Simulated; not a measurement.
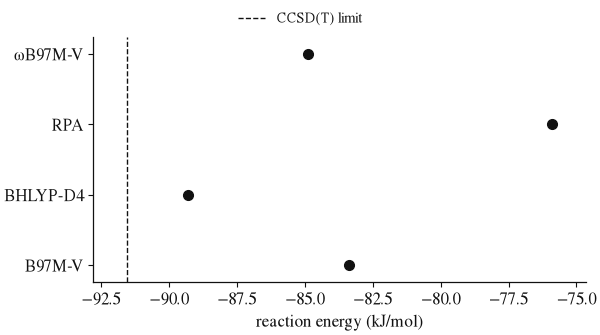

Electronic reaction energy of InF₃ ([F][In]([F])[F]) + H₂Se ([SeH2]) → InH₂SeF₃ ([F][In-]([F])([F])[SeH2+]) (SMILES in brackets) at several levels (functionals in def2-TZVPP unless a basis is named), isolated molecules at PBE0-D4 triple-zeta geometries, minima by their frequencies, no zero-point or thermal terms. The line is frozen-core CCSD(T) at the basis limit (MP2 extrapolated from triple and quadruple zeta, plus CCSD(T) less MP2 in a smaller set). RPA holds a correlation term that converges slowly with the basis, so part of the distance to the limit is basis error. Core potentials past Kr. The limit lies 8.4 kJ/mol from CCSD(T)/def2-TZVPP, so the line itself is uncertain by a part of that.

Q: What range do the values span, the line included?

A: From −91.5 kJ/mol (CCSD(T) limit) to −75.9 kJ/mol (RPA).

Q: Give the values.

A:
```csv
level,kJ/mol,less CCSD(T) limit
ωB97M-V,−84.9,6.6
RPA,−75.9,15.6
BHLYP-D4,−89.3,2.2
B97M-V,−83.4,8.2
CCSD(T) limit,−91.5,0.0
```

Known limits of this run: no scalar relativity up to krypton; outer-core shells are correlated without core-valence functions, which makes the correlated values less sure; spin-orbit coupling is left out, and with In it can shift these values.
